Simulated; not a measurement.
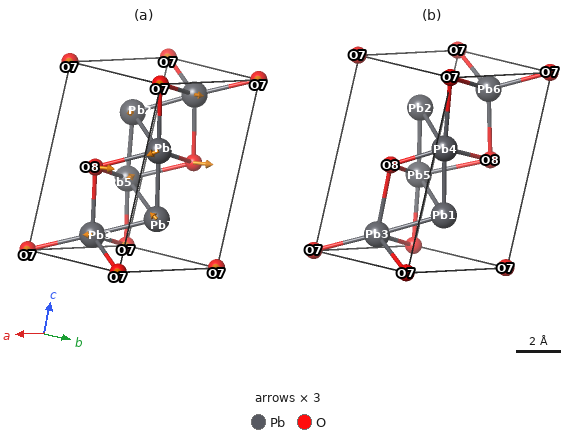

The structure of solid Pb$_{3}$O (a generated structure, set up in P1) (coarse preliminary run) before (left) and after (right) a relaxation, at one scale. The orange arrows give the displacements (the part carried along by the change of the cell is left out), magnified 3 times.

A ball-and-stick model of the cell of the calculation, reduced to other axes, seen from a free direction. Lengths and directions refer to the drawn axes.

Theory: DFT PBE, scalar-relativistic, plane waves, PAW.

Input file:
```yaml
crystal:
  lattice:
    - [-3.7051121591, 0.0258356642, -3.6273976763]
    - [-3.580044513, -3.5868990433, -0.0992319819]
    - [-7.2950589154, 3.8211009146, 3.4863966094]
  atoms:
    - { symbol: Pb, position: [0.2490423801, 0.2627529579, 0.242327174] }
    - { symbol: Pb, position: [0.7476636266, 0.7610363448, 0.7517368219] }
    - { symbol: Pb, position: [0.6170043497, 0.6291914663, 0.11838378] }
    - { symbol: Pb, position: [0.1203092474, 0.1277221373, 0.6249011728] }
    - { symbol: Pb, position: [0.8846906454, 0.8555100278, 0.3764700786] }
    - { symbol: Pb, position: [0.3761499207, 0.3625520359, 0.8827608645] }
    - { symbol: O, position: [1.0049029071, 0.9938816733, 0.0022629729] }
    - { symbol: O, position: [0.500236923, 0.5073533566, 0.5011571353] }
basis:
  ecutwfc: 420
kpoints:
  mp_grid: { grid: [6, 6, 6] }
hamiltonian:
  xc: pbe
scf:
  occupations: { method: gaussian, width: 0.2 }
  lower_state_search: "off"
output:
  forces: true
  stress: true
  eigenvalues: true
relax:
  adjacent_minimum: "off"
  f_tol: 0.025
  max_steps: 60
  cell: { stress_tol: 0.25 }
```

Command:
```bash
dft run input.yaml --threads 1 --pin off --max-ram 2048MiB --backend cpu --events-out ev --progress --plain --runs-dir out
```

Q: Summarise the run.

A: The run was cut off at its time limit before the relaxation converged, so the last structure is only a point on the way. The largest move relative to the cell is that of O8, 0.33 Å along [−1 3 0]. Largest moves by element: O 0.33 Å, Pb 0.21 Å. The volume changes by +6.2 %, with a 5.051 → 5.094 Å (+0.8 %), b 5.069 → 5.170 Å (+2.0 %), c 8.826 → 9.165 Å (+3.8 %), α 91.9° → 91.2°, β 104.2° → 104.5°, γ 118.4° → 119.0°. Some distances before and after: Pb4–O8 3.018 → 2.589 Å, Pb4–O8 (another image) 3.196 → 3.559 Å, Pb2–Pb6 2.971 → 3.278 Å, Pb1–Pb5 2.949 → 3.227 Å. Among the angles between lasting bonds that change: Pb1–Pb5–Pb1 105.3° → 110.3°, Pb1–Pb5–Pb2 112.6° → 108.1°, Pb2–Pb6–Pb2 106.6° → 110.9°. The space group stays P1 (No. 1). After 2 geometry steps the energy has fallen by 0.568 eV per cell of the calculation. Largest force component: 0.72 eV/Å at the start, 0.7 eV/Å at the end. Pressure: 2.75 GPa at the start and −0.50 GPa at the end.

Cost: the PBE cell relaxation behind this (8 atoms in its input) was stopped at its time limit after 6.9 min of wall time on one thread of Arm Neoverse V1, with a peak memory of 0.99 GiB. The host was shared, so the time is rough. The program was a development build.
